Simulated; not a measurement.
**Molecular dynamics of CH₆OSi (part 1 of 2)**

System: CH₆OSi.
Method: RKS PBE-D4/6-31G*.

It belongs to a series of runs on one base structure; here: dynamics from the last frame of an earlier run. Figures and captions count atoms from 1; the log counts them from 0 in places.

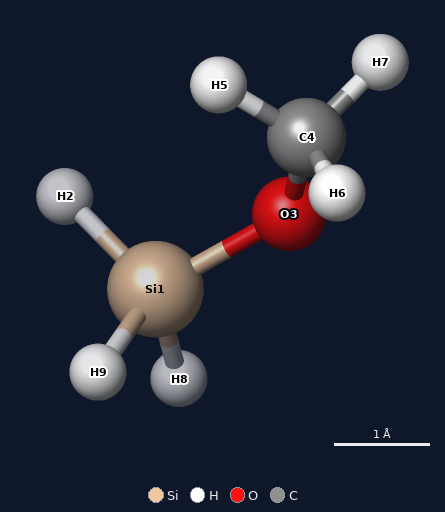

**Figure 1.** The structure as given in the input (ball-and-stick view, seen at a tilt; atoms are numbered from 1 in the order of the input). Bond lengths as drawn: C–H 1.09 to 1.13 Å, C–O 1.38 Å, H–Si 1.50 to 1.57 Å and O–Si 1.67 Å.

Input:
```yaml
crystal:
  periodic: [false, false, false]
  atoms:
    - { symbol: Si, position_ang: [0.00137, -0.068778, -0.40168] }
    - { symbol: H, position_ang: [-0.254011, -0.201273, 1.066673] }
    - { symbol: O, position_ang: [1.636146, -0.226909, -0.693051] }
    - { symbol: C, position_ang: [2.340767, -1.408766, -0.721669] }
    - { symbol: H, position_ang: [1.940225, -2.191757, -0.024136] }
    - { symbol: H, position_ang: [2.331301, -1.851288, -1.722654] }
    - { symbol: H, position_ang: [3.411333, -1.23035, -0.407468] }
    - { symbol: H, position_ang: [-0.440735, 1.353254, -0.653591] }
    - { symbol: H, position_ang: [-0.902971, -0.970607, -1.307301] }
basis:
  gaussian: { orbitals: "6-31G*" }
hamiltonian:
  xc: pbe
  dispersion: d4
md:
  timestep: 0.25
  n_steps: 166
  ensemble: nve
  temperature: 500.0
  initial_velocities: maxwell_boltzmann
  seed: 520323
  masses: [{ species: H, mass: 2.014 }]
```

Machine: 1 thread of Arm Neoverse V2, 24 GiB of memory available, shared host.

Command:
```bash
dft run input.yaml --threads 1 --pin off --max-ram 2048MiB --backend cpu --events-out ev --progress --plain --runs-dir out
```

Log:
```
Engine: dft, aarch64-unknown-linux-gnu
Functional definition: PBE
  parameter kappa = 0.804
  parameter beta = 0.06672455060314922
  exchange = pbe_x(kappa = kappa, mu = beta*pi^2/3)
  correlation = pbe_c(beta = beta)
780 factors; their error is unknown
mean field evaluation 1: about -11045.7115 eV, gradient 5.1e1 eV
mean field evaluation 2: about -11023.8344 eV, gradient 1.2e2 eV
mean field evaluation 4: about -11050.8679 eV, gradient 7.4e0 eV
mean field evaluation 8: about -11050.9740 eV, gradient 4.8e-2 eV
mean field evaluation 16: about -11050.9132 eV, gradient 3.3e-5 eV
mean field -11050.91315990 eV, -406.1135680484 hartree, gradient 3.3e-5 eV, S^2 0.000000; 0 other end points of the search recorded, 0 dependent functions left out
the calculation of the forces begins
reference -11050.91319031 eV, -406.1135691660 hartree; 17, 17 occupied and 44, 44 virtual orbitals, 780 factors
md step     0: t =     0.00 fs  T =   500.0 K  F+E_penalty+E_count = -11051.04214773 eV  E_kin = 0.452410 eV  conserved = -11050.58973774 eV  (23 SCF iters)
these checks for a lower state are left out or cut short: starts, cluster_reference, orbital_swaps, neighbouring_geometries, increment
780 factors; their error is unknown
mean field -11050.91381480 eV, -406.1135921154 hartree, gradient 1.5e-5 eV, S^2 0.000000; 0 other end points of the search recorded, 0 dependent functions left out
the calculation of the forces begins
reference -11050.91384520 eV, -406.1135932326 hartree; 17, 17 occupied and 44, 44 virtual orbitals, 780 factors
md step     1: t =     0.25 fs  T =   500.7 K  F+E_penalty+E_count = -11051.04276664 eV  E_kin = 0.453027 eV  conserved = -11050.58973956 eV  (27 SCF iters)
[... from here on the SCF iterations and repeated set-up lines of each step are left out, up to the last step ...]
md step     2: t =     0.50 fs  T =   500.3 K  F+E_penalty+E_count = -11051.04238313 eV  E_kin = 0.452644 eV  conserved = -11050.58973958 eV  (28 SCF iters)
md step     3: t =     0.75 fs  T =   498.7 K  F+E_penalty+E_count = -11051.04099789 eV  E_kin = 0.451260 eV  conserved = -11050.58973786 eV  (28 SCF iters)
md step     4: t =     1.00 fs  T =   496.1 K  F+E_penalty+E_count = -11051.03863988 eV  E_kin = 0.448905 eV  conserved = -11050.58973439 eV  (28 SCF iters)
md step     5: t =     1.25 fs  T =   492.5 K  F+E_penalty+E_count = -11051.03536699 eV  E_kin = 0.445638 eV  conserved = -11050.58972917 eV  (28 SCF iters)
md step     6: t =     1.50 fs  T =   488.0 K  F+E_penalty+E_count = -11051.03126552 eV  E_kin = 0.441543 eV  conserved = -11050.58972222 eV  (27 SCF iters)
md step     7: t =     1.75 fs  T =   482.7 K  F+E_penalty+E_count = -11051.02644853 eV  E_kin = 0.436735 eV  conserved = -11050.58971374 eV  (28 SCF iters)
md step     8: t =     2.00 fs  T =   476.7 K  F+E_penalty+E_count = -11051.02105270 eV  E_kin = 0.431349 eV  conserved = -11050.58970404 eV  (28 SCF iters)
md step     9: t =     2.25 fs  T =   470.3 K  F+E_penalty+E_count = -11051.01523402 eV  E_kin = 0.425541 eV  conserved = -11050.58969344 eV  (28 SCF iters)
md step    10: t =     2.50 fs  T =   463.6 K  F+E_penalty+E_count = -11051.00916243 eV  E_kin = 0.419480 eV  conserved = -11050.58968233 eV  (28 SCF iters)
md step    11: t =     2.75 fs  T =   456.8 K  F+E_penalty+E_count = -11051.00301540 eV  E_kin = 0.413344 eV  conserved = -11050.58967112 eV  (28 SCF iters)
md step    12: t =     3.00 fs  T =   450.2 K  F+E_penalty+E_count = -11050.99697111 eV  E_kin = 0.407311 eV  conserved = -11050.58966037 eV  (28 SCF iters)
md step    13: t =     3.25 fs  T =   443.8 K  F+E_penalty+E_count = -11050.99120066 eV  E_kin = 0.401550 eV  conserved = -11050.58965051 eV  (28 SCF iters)
md step    14: t =     3.50 fs  T =   437.9 K  F+E_penalty+E_count = -11050.98586085 eV  E_kin = 0.396219 eV  conserved = -11050.58964199 eV  (27 SCF iters)
md step    15: t =     3.75 fs  T =   432.6 K  F+E_penalty+E_count = -11050.98108698 eV  E_kin = 0.391452 eV  conserved = -11050.58963507 eV  (27 SCF iters)
md step    16: t =     4.00 fs  T =   428.1 K  F+E_penalty+E_count = -11050.97698719 eV  E_kin = 0.387357 eV  conserved = -11050.58963031 eV  (24 SCF iters)
md step    17: t =     4.25 fs  T =   424.4 K  F+E_penalty+E_count = -11050.97363689 eV  E_kin = 0.384009 eV  conserved = -11050.58962779 eV  (28 SCF iters)
md step    18: t =     4.50 fs  T =   421.6 K  F+E_penalty+E_count = -11050.97107598 eV  E_kin = 0.381448 eV  conserved = -11050.58962755 eV  (28 SCF iters)
md step    19: t =     4.75 fs  T =   419.6 K  F+E_penalty+E_count = -11050.96930785 eV  E_kin = 0.379678 eV  conserved = -11050.58962986 eV  (28 SCF iters)
md step    20: t =     5.00 fs  T =   418.5 K  F+E_penalty+E_count = -11050.96829867 eV  E_kin = 0.378665 eV  conserved = -11050.58963391 eV  (28 SCF iters)
md step    21: t =     5.25 fs  T =   418.1 K  F+E_penalty+E_count = -11050.96798220 eV  E_kin = 0.378342 eV  conserved = -11050.58963993 eV  (28 SCF iters)
md step    22: t =     5.50 fs  T =   418.4 K  F+E_penalty+E_count = -11050.96826228 eV  E_kin = 0.378615 eV  conserved = -11050.58964729 eV  (28 SCF iters)
md step    23: t =     5.75 fs  T =   419.3 K  F+E_penalty+E_count = -11050.96902005 eV  E_kin = 0.379364 eV  conserved = -11050.58965585 eV  (27 SCF iters)
md step    24: t =     6.00 fs  T =   420.5 K  F+E_penalty+E_count = -11050.97011971 eV  E_kin = 0.380455 eV  conserved = -11050.58966488 eV  (28 SCF iters)
md step    25: t =     6.25 fs  T =   421.9 K  F+E_penalty+E_count = -11050.97141703 eV  E_kin = 0.381743 eV  conserved = -11050.58967396 eV  (28 SCF iters)
md step    26: t =     6.50 fs  T =   423.4 K  F+E_penalty+E_count = -11050.97276650 eV  E_kin = 0.383084 eV  conserved = -11050.58968268 eV  (27 SCF iters)
md step    27: t =     6.75 fs  T =   424.8 K  F+E_penalty+E_count = -11050.97402849 eV  E_kin = 0.384338 eV  conserved = -11050.58969056 eV  (27 SCF iters)
md step    28: t =     7.00 fs  T =   425.9 K  F+E_penalty+E_count = -11050.97507598 eV  E_kin = 0.385379 eV  conserved = -11050.58969730 eV  (27 SCF iters)
md step    29: t =     7.25 fs  T =   426.7 K  F+E_penalty+E_count = -11050.97579975 eV  E_kin = 0.386097 eV  conserved = -11050.58970266 eV  (28 SCF iters)
md step    30: t =     7.50 fs  T =   427.1 K  F+E_penalty+E_count = -11050.97611261 eV  E_kin = 0.386406 eV  conserved = -11050.58970645 eV  (28 SCF iters)
md step    31: t =     7.75 fs  T =   426.9 K  F+E_penalty+E_count = -11050.97595222 eV  E_kin = 0.386244 eV  conserved = -11050.58970863 eV  (28 SCF iters)
md step    32: t =     8.00 fs  T =   426.1 K  F+E_penalty+E_count = -11050.97528242 eV  E_kin = 0.385573 eV  conserved = -11050.58970911 eV  (27 SCF iters)
md step    33: t =     8.25 fs  T =   424.8 K  F+E_penalty+E_count = -11050.97409369 eV  E_kin = 0.384386 eV  conserved = -11050.58970793 eV  (27 SCF iters)
md step    34: t =     8.50 fs  T =   423.0 K  F+E_penalty+E_count = -11050.97240234 eV  E_kin = 0.382697 eV  conserved = -11050.58970532 eV  (26 SCF iters)
md step    35: t =     8.75 fs  T =   420.6 K  F+E_penalty+E_count = -11050.97024854 eV  E_kin = 0.380547 eV  conserved = -11050.58970139 eV  (27 SCF iters)
md step    36: t =     9.00 fs  T =   417.8 K  F+E_penalty+E_count = -11050.96769436 eV  E_kin = 0.377998 eV  conserved = -11050.58969661 eV  (28 SCF iters)
md step    37: t =     9.25 fs  T =   414.6 K  F+E_penalty+E_count = -11050.96481954 eV  E_kin = 0.375129 eV  conserved = -11050.58969059 eV  (28 SCF iters)
md step    38: t =     9.50 fs  T =   411.2 K  F+E_penalty+E_count = -11050.96171987 eV  E_kin = 0.372036 eV  conserved = -11050.58968387 eV  (28 SCF iters)
md step    39: t =     9.75 fs  T =   407.6 K  F+E_penalty+E_count = -11050.95850216 eV  E_kin = 0.368826 eV  conserved = -11050.58967665 eV  (28 SCF iters)
md step    40: t =    10.00 fs  T =   404.1 K  F+E_penalty+E_count = -11050.95528075 eV  E_kin = 0.365611 eV  conserved = -11050.58966929 eV  (28 SCF iters)
md step    41: t =    10.25 fs  T =   400.6 K  F+E_penalty+E_count = -11050.95217261 eV  E_kin = 0.362511 eV  conserved = -11050.58966179 eV  (28 SCF iters)
md step    42: t =    10.50 fs  T =   397.5 K  F+E_penalty+E_count = -11050.94929395 eV  E_kin = 0.359639 eV  conserved = -11050.58965488 eV  (28 SCF iters)
md step    43: t =    10.75 fs  T =   394.7 K  F+E_penalty+E_count = -11050.94675412 eV  E_kin = 0.357105 eV  conserved = -11050.58964867 eV  (22 SCF iters)
md step    44: t =    11.00 fs  T =   392.4 K  F+E_penalty+E_count = -11050.94465161 eV  E_kin = 0.355008 eV  conserved = -11050.58964346 eV  (21 SCF iters)
md step    45: t =    11.25 fs  T =   390.6 K  F+E_penalty+E_count = -11050.94306898 eV  E_kin = 0.353429 eV  conserved = -11050.58963950 eV  (22 SCF iters)
md step    46: t =    11.50 fs  T =   389.5 K  F+E_penalty+E_count = -11050.94206836 eV  E_kin = 0.352431 eV  conserved = -11050.58963708 eV  (22 SCF iters)
md step    47: t =    11.75 fs  T =   389.1 K  F+E_penalty+E_count = -11050.94168720 eV  E_kin = 0.352051 eV  conserved = -11050.58963641 eV  (22 SCF iters)
md step    48: t =    12.00 fs  T =   389.4 K  F+E_penalty+E_count = -11050.94193504 eV  E_kin = 0.352297 eV  conserved = -11050.58963764 eV  (22 SCF iters)
md step    49: t =    12.25 fs  T =   390.3 K  F+E_penalty+E_count = -11050.94279102 eV  E_kin = 0.353150 eV  conserved = -11050.58964073 eV  (21 SCF iters)
md step    50: t =    12.50 fs  T =   391.9 K  F+E_penalty+E_count = -11050.94420342 eV  E_kin = 0.354558 eV  conserved = -11050.58964584 eV  (22 SCF iters)
md step    51: t =    12.75 fs  T =   393.9 K  F+E_penalty+E_count = -11050.94608969 eV  E_kin = 0.356437 eV  conserved = -11050.58965273 eV  (21 SCF iters)
md step    52: t =    13.00 fs  T =   396.4 K  F+E_penalty+E_count = -11050.94833914 eV  E_kin = 0.358678 eV  conserved = -11050.58966115 eV  (22 SCF iters)
md step    53: t =    13.25 fs  T =   399.1 K  F+E_penalty+E_count = -11050.95081685 eV  E_kin = 0.361146 eV  conserved = -11050.58967071 eV  (22 SCF iters)
md step    54: t =    13.50 fs  T =   401.9 K  F+E_penalty+E_count = -11050.95336918 eV  E_kin = 0.363688 eV  conserved = -11050.58968105 eV  (22 SCF iters)
md step    55: t =    13.75 fs  T =   404.7 K  F+E_penalty+E_count = -11050.95583035 eV  E_kin = 0.366139 eV  conserved = -11050.58969159 eV  (22 SCF iters)
md step    56: t =    14.00 fs  T =   407.1 K  F+E_penalty+E_count = -11050.95803037 eV  E_kin = 0.368328 eV  conserved = -11050.58970194 eV  (26 SCF iters)
md step    57: t =    14.25 fs  T =   409.0 K  F+E_penalty+E_count = -11050.95980275 eV  E_kin = 0.370091 eV  conserved = -11050.58971151 eV  (28 SCF iters)
md step    58: t =    14.50 fs  T =   410.3 K  F+E_penalty+E_count = -11050.96099278 eV  E_kin = 0.371273 eV  conserved = -11050.58971984 eV  (27 SCF iters)
md step    59: t =    14.75 fs  T =   410.8 K  F+E_penalty+E_count = -11050.96146502 eV  E_kin = 0.371739 eV  conserved = -11050.58972649 eV  (27 SCF iters)
md step    60: t =    15.00 fs  T =   410.4 K  F+E_penalty+E_count = -11050.96110994 eV  E_kin = 0.371379 eV  conserved = -11050.58973113 eV  (28 SCF iters)
md step    61: t =    15.25 fs  T =   409.0 K  F+E_penalty+E_count = -11050.95984925 eV  E_kin = 0.370116 eV  conserved = -11050.58973347 eV  (28 SCF iters)
md step    62: t =    15.50 fs  T =   406.6 K  F+E_penalty+E_count = -11050.95763989 eV  E_kin = 0.367906 eV  conserved = -11050.58973348 eV  (28 SCF iters)
md step    63: t =    15.75 fs  T =   403.1 K  F+E_penalty+E_count = -11050.95447570 eV  E_kin = 0.364745 eV  conserved = -11050.58973105 eV  (28 SCF iters)
md step    64: t =    16.00 fs  T =   398.6 K  F+E_penalty+E_count = -11050.95038814 eV  E_kin = 0.360662 eV  conserved = -11050.58972646 eV  (27 SCF iters)
md step    65: t =    16.25 fs  T =   393.1 K  F+E_penalty+E_count = -11050.94544400 eV  E_kin = 0.355724 eV  conserved = -11050.58971980 eV  (27 SCF iters)
md step    66: t =    16.50 fs  T =   386.9 K  F+E_penalty+E_count = -11050.93974241 eV  E_kin = 0.350031 eV  conserved = -11050.58971135 eV  (27 SCF iters)
md step    67: t =    16.75 fs  T =   379.9 K  F+E_penalty+E_count = -11050.93340988 eV  E_kin = 0.343708 eV  conserved = -11050.58970157 eV  (27 SCF iters)
md step    68: t =    17.00 fs  T =   372.3 K  F+E_penalty+E_count = -11050.92659385 eV  E_kin = 0.336903 eV  conserved = -11050.58969093 eV  (27 SCF iters)
md step    69: t =    17.25 fs  T =   364.5 K  F+E_penalty+E_count = -11050.91945544 eV  E_kin = 0.329776 eV  conserved = -11050.58967993 eV  (27 SCF iters)
md step    70: t =    17.50 fs  T =   356.4 K  F+E_penalty+E_count = -11050.91216168 eV  E_kin = 0.322493 eV  conserved = -11050.58966911 eV  (27 SCF iters)
md step    71: t =    17.75 fs  T =   348.4 K  F+E_penalty+E_count = -11050.90487743 eV  E_kin = 0.315218 eV  conserved = -11050.58965894 eV  (28 SCF iters)
md step    72: t =    18.00 fs  T =   340.5 K  F+E_penalty+E_count = -11050.89775774 eV  E_kin = 0.308108 eV  conserved = -11050.58964988 eV  (27 SCF iters)
md step    73: t =    18.25 fs  T =   333.0 K  F+E_penalty+E_count = -11050.89094086 eV  E_kin = 0.301299 eV  conserved = -11050.58964231 eV  (22 SCF iters)
md step    74: t =    18.50 fs  T =   325.9 K  F+E_penalty+E_count = -11050.88454241 eV  E_kin = 0.294906 eV  conserved = -11050.58963649 eV  (22 SCF iters)
md step    75: t =    18.75 fs  T =   319.4 K  F+E_penalty+E_count = -11050.87865106 eV  E_kin = 0.289018 eV  conserved = -11050.58963262 eV  (22 SCF iters)
md step    76: t =    19.00 fs  T =   313.5 K  F+E_penalty+E_count = -11050.87332582 eV  E_kin = 0.283695 eV  conserved = -11050.58963072 eV  (26 SCF iters)
md step    77: t =    19.25 fs  T =   308.3 K  F+E_penalty+E_count = -11050.86859529 eV  E_kin = 0.278965 eV  conserved = -11050.58963074 eV  (21 SCF iters)
md step    78: t =    19.50 fs  T =   303.7 K  F+E_penalty+E_count = -11050.86445856 eV  E_kin = 0.274826 eV  conserved = -11050.58963249 eV  (22 SCF iters)
md step    79: t =    19.75 fs  T =   299.8 K  F+E_penalty+E_count = -11050.86088797 eV  E_kin = 0.271252 eV  conserved = -11050.58963571 eV  (21 SCF iters)
md step    80: t =    20.00 fs  T =   296.4 K  F+E_penalty+E_count = -11050.85783318 eV  E_kin = 0.268193 eV  conserved = -11050.58964006 eV  (21 SCF iters)
md step    81: t =    20.25 fs  T =   293.5 K  F+E_penalty+E_count = -11050.85522648 eV  E_kin = 0.265581 eV  conserved = -11050.58964515 eV  (22 SCF iters)
md step    82: t =    20.50 fs  T =   291.0 K  F+E_penalty+E_count = -11050.85298873 eV  E_kin = 0.263338 eV  conserved = -11050.58965057 eV  (28 SCF iters)
md step    83: t =    20.75 fs  T =   288.9 K  F+E_penalty+E_count = -11050.85103570 eV  E_kin = 0.261380 eV  conserved = -11050.58965591 eV  (28 SCF iters)
md step    84: t =    21.00 fs  T =   286.9 K  F+E_penalty+E_count = -11050.84928411 eV  E_kin = 0.259623 eV  conserved = -11050.58966064 eV  (28 SCF iters)
md step    85: t =    21.25 fs  T =   285.1 K  F+E_penalty+E_count = -11050.84765810 eV  E_kin = 0.257993 eV  conserved = -11050.58966479 eV  (28 SCF iters)
md step    86: t =    21.50 fs  T =   283.4 K  F+E_penalty+E_count = -11050.84609318 eV  E_kin = 0.256425 eV  conserved = -11050.58966804 eV  (28 SCF iters)
md step    87: t =    21.75 fs  T =   281.7 K  F+E_penalty+E_count = -11050.84454050 eV  E_kin = 0.254870 eV  conserved = -11050.58967002 eV  (28 SCF iters)
md step    88: t =    22.00 fs  T =   279.9 K  F+E_penalty+E_count = -11050.84296990 eV  E_kin = 0.253299 eV  conserved = -11050.58967068 eV  (28 SCF iters)
md step    89: t =    22.25 fs  T =   278.2 K  F+E_penalty+E_count = -11050.84137113 eV  E_kin = 0.251701 eV  conserved = -11050.58967014 eV  (27 SCF iters)
md step    90: t =    22.50 fs  T =   276.4 K  F+E_penalty+E_count = -11050.83975370 eV  E_kin = 0.250085 eV  conserved = -11050.58966839 eV  (28 SCF iters)
md step    91: t =    22.75 fs  T =   274.6 K  F+E_penalty+E_count = -11050.83814612 eV  E_kin = 0.248481 eV  conserved = -11050.58966561 eV  (28 SCF iters)
md step    92: t =    23.00 fs  T =   272.9 K  F+E_penalty+E_count = -11050.83659359 eV  E_kin = 0.246932 eV  conserved = -11050.58966198 eV  (28 SCF iters)
md step    93: t =    23.25 fs  T =   271.3 K  F+E_penalty+E_count = -11050.83515506 eV  E_kin = 0.245497 eV  conserved = -11050.58965767 eV  (28 SCF iters)
md step    94: t =    23.50 fs  T =   269.9 K  F+E_penalty+E_count = -11050.83389984 eV  E_kin = 0.244247 eV  conserved = -11050.58965302 eV  (28 SCF iters)
md step    95: t =    23.75 fs  T =   268.8 K  F+E_penalty+E_count = -11050.83290374 eV  E_kin = 0.243255 eV  conserved = -11050.58964847 eV  (28 SCF iters)
md step    96: t =    24.00 fs  T =   268.1 K  F+E_penalty+E_count = -11050.83224443 eV  E_kin = 0.242601 eV  conserved = -11050.58964384 eV  (26 SCF iters)
md step    97: t =    24.25 fs  T =   267.9 K  F+E_penalty+E_count = -11050.83199894 eV  E_kin = 0.242359 eV  conserved = -11050.58963951 eV  (28 SCF iters)
md step    98: t =    24.50 fs  T =   268.1 K  F+E_penalty+E_count = -11050.83223948 eV  E_kin = 0.242604 eV  conserved = -11050.58963561 eV  (28 SCF iters)
md step    99: t =    24.75 fs  T =   269.0 K  F+E_penalty+E_count = -11050.83303099 eV  E_kin = 0.243399 eV  conserved = -11050.58963232 eV  (22 SCF iters)
md step   100: t =    25.00 fs  T =   270.5 K  F+E_penalty+E_count = -11050.83442866 eV  E_kin = 0.244799 eV  conserved = -11050.58962976 eV  (22 SCF iters)
md step   101: t =    25.25 fs  T =   272.8 K  F+E_penalty+E_count = -11050.83647633 eV  E_kin = 0.246848 eV  conserved = -11050.58962799 eV  (22 SCF iters)
md step   102: t =    25.50 fs  T =   275.8 K  F+E_penalty+E_count = -11050.83920516 eV  E_kin = 0.249578 eV  conserved = -11050.58962704 eV  (22 SCF iters)
md step   103: t =    25.75 fs  T =   279.6 K  F+E_penalty+E_count = -11050.84263283 eV  E_kin = 0.253006 eV  conserved = -11050.58962700 eV  (22 SCF iters)
md step   104: t =    26.00 fs  T =   284.2 K  F+E_penalty+E_count = -11050.84676274 eV  E_kin = 0.257135 eV  conserved = -11050.58962787 eV  (22 SCF iters)
md step   105: t =    26.25 fs  T =   289.5 K  F+E_penalty+E_count = -11050.85158353 eV  E_kin = 0.261954 eV  conserved = -11050.58962967 eV  (22 SCF iters)
md step   106: t =    26.50 fs  T =   295.6 K  F+E_penalty+E_count = -11050.85706889 eV  E_kin = 0.267436 eV  conserved = -11050.58963268 eV  (22 SCF iters)
md step   107: t =    26.75 fs  T =   302.3 K  F+E_penalty+E_count = -11050.86317581 eV  E_kin = 0.273540 eV  conserved = -11050.58963619 eV  (22 SCF iters)
md step   108: t =    27.00 fs  T =   309.7 K  F+E_penalty+E_count = -11050.86984673 eV  E_kin = 0.280206 eV  conserved = -11050.58964093 eV  (28 SCF iters)
md step   109: t =    27.25 fs  T =   317.6 K  F+E_penalty+E_count = -11050.87700710 eV  E_kin = 0.287360 eV  conserved = -11050.58964665 eV  (27 SCF iters)
md step   110: t =    27.50 fs  T =   325.9 K  F+E_penalty+E_count = -11050.88456696 eV  E_kin = 0.294914 eV  conserved = -11050.58965331 eV  (27 SCF iters)
md step   111: t =    27.75 fs  T =   334.6 K  F+E_penalty+E_count = -11050.89242164 eV  E_kin = 0.302761 eV  conserved = -11050.58966078 eV  (28 SCF iters)
md step   112: t =    28.00 fs  T =   343.5 K  F+E_penalty+E_count = -11050.90045359 eV  E_kin = 0.310785 eV  conserved = -11050.58966891 eV  (28 SCF iters)
md step   113: t =    28.25 fs  T =   352.4 K  F+E_penalty+E_count = -11050.90853500 eV  E_kin = 0.318858 eV  conserved = -11050.58967748 eV  (27 SCF iters)
md step   114: t =    28.50 fs  T =   361.2 K  F+E_penalty+E_count = -11050.91653129 eV  E_kin = 0.326845 eV  conserved = -11050.58968616 eV  (27 SCF iters)
md step   115: t =    28.75 fs  T =   369.8 K  F+E_penalty+E_count = -11050.92430569 eV  E_kin = 0.334611 eV  conserved = -11050.58969475 eV  (28 SCF iters)
md step   116: t =    29.00 fs  T =   378.0 K  F+E_penalty+E_count = -11050.93172396 eV  E_kin = 0.342021 eV  conserved = -11050.58970283 eV  (27 SCF iters)
md step   117: t =    29.25 fs  T =   385.7 K  F+E_penalty+E_count = -11050.93865997 eV  E_kin = 0.348950 eV  conserved = -11050.58971007 eV  (26 SCF iters)
md step   118: t =    29.50 fs  T =   392.7 K  F+E_penalty+E_count = -11050.94500120 eV  E_kin = 0.355285 eV  conserved = -11050.58971618 eV  (28 SCF iters)
md step   119: t =    29.75 fs  T =   398.9 K  F+E_penalty+E_count = -11050.95065371 eV  E_kin = 0.360933 eV  conserved = -11050.58972081 eV  (28 SCF iters)
```

Run time: the PBE-D4/6-31G* dynamics run behind this (9 atoms in its input) took 3.9 min on one thread of Arm Neoverse V2. The machine was shared with other jobs. The program was a development build.
